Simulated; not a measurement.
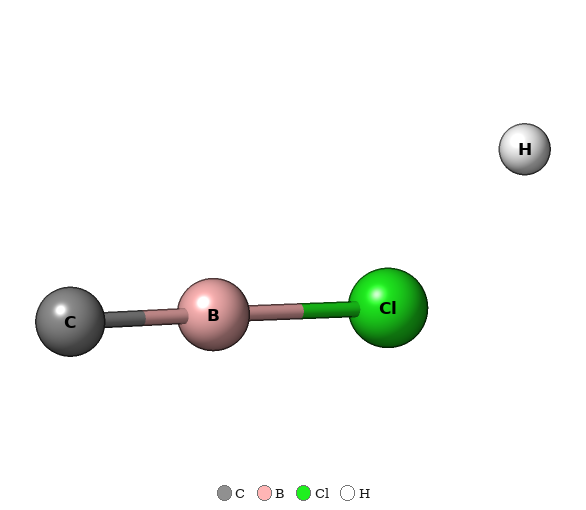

The species has charge −1 and is a spin singlet. The geometry was computed by an optimisation with PBE0-D4/def2-TZVPD. No frequency run is at hand to confirm it as a minimum. Level of theory: RKS PBE0-D4/def2-TZVPPD.

Predict the main results.

The species is CHBCl(-).
- HOMO energy (Kohn–Sham orbital): −0.40 eV

Run time: the PBE0-D4/def2-TZVPPD run behind this (4 atoms in its input) took 2 s on 2 threads of Arm Neoverse V1. The host was shared, so the time is rough. The program was a development build.
